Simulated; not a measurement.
# H_i in BN: formation energy and charge states

An H interstitial, placed behind an N atom, on its antibonding side (H_i) in BN (P6₃mc), in a supercell of 128 atoms. The energies are r²SCAN results of an electronic-structure code. Formation energies are given with chemical potentials of the pure elements. Each straight piece belongs to one charge state, whose charge is the slope; dots mark the transition levels.

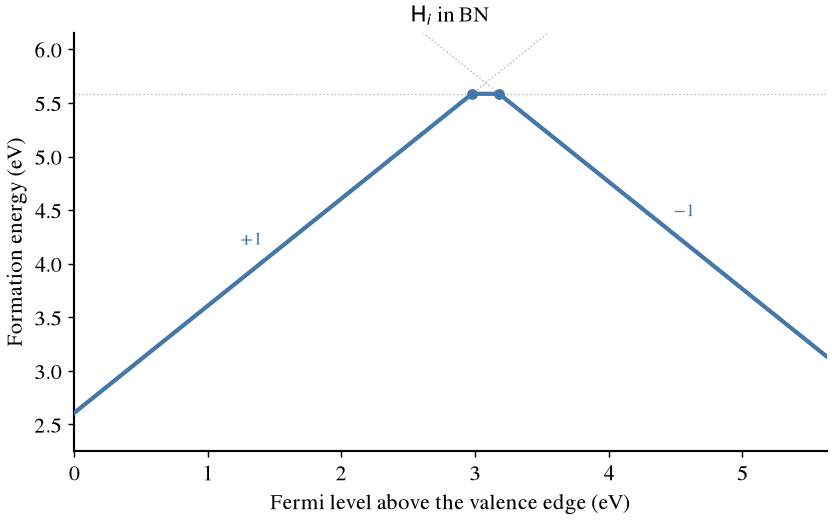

**Which charge state is the lowest with the Fermi level 4.5 eV above the valence edge, and what does the defect cost there?** −1, at 4.27 eV.

**Where is the level ε(0/−1)?** 3.18 eV above the valence edge, which is 2.45 eV below the conduction edge.

Charge states from +1 to −1 were run. Only this site was run; in some charge states another one may be lower. Charged states carry corrections for the periodic images and the potential's zero, of up to 0.36 eV. The gap is 5.63 eV in r²SCAN, as a rule still less than the measured one. H is taken from the pure element. If one of its compounds is more stable under these conditions, the defect costs more, by the same amount in every charge state.

Unless a measurement is named, the values are calculated.

Wall times in the study that this comes from, which may hold more runs than are used here, all on 8 threads of Arm Neoverse V2, shared host:

| run | level | formula | atoms | charge | k-mesh | cutoff | runs | wall time |
| --- | --- | --- | --- | --- | --- | --- | --- | --- |
| relaxation of atoms | r2SCAN | B64HN64 | 129 | -1 | 1×1×1 | 500 eV | 1 | 3.5 min |
| relaxation of atoms | r2SCAN, spin-polarised | B64HN64 | 129 | 0 | 1×1×1 | 500 eV | 1 | 3.5 min |
| relaxation of atoms | r2SCAN | B64HN64 | 129 | +1 | 1×1×1 | 500 eV | 1 | 2.5 min |
| relaxation of atoms | r2SCAN | BN | 16 | 0 | 2×2×2 | 500 eV | 1 | 2 s |
| SCF and bands | r2SCAN | BN | 4 | 0 | 13×13×7 | 500 eV | 2 | 2.2 s each |
| SCF, from a saved state | r2SCAN | B64HN64 | 129 | -1 | 2×2×2 | 500 eV | 1 | 83 s |
| SCF, from a saved state | r2SCAN, spin-polarised | B64HN64 | 129 | 0 | 2×2×2 | 500 eV | 2 | 2.9 to 3.1 min each |
| SCF and fields at the nuclei, from a saved state | r2SCAN, spin-polarised | B64HN64 | 129 | 0 | 2×2×2 | 500 eV | 1 | 3 min |
| SCF, from a saved state | r2SCAN | B64HN64 | 129 | +1 | 2×2×2 | 500 eV | 1 | 83 s |
| SCF | r2SCAN | BN | 16 | 0 | 4×4×4 | 500 eV | 1 | 2.3 s |
| place-levels (post-processing) | r2SCAN | B64HN64 | 129 | 0 | – | – | 1 | 0.39 s |

Each time is that of one step. Some steps read the files of earlier runs, which need not all be listed here.
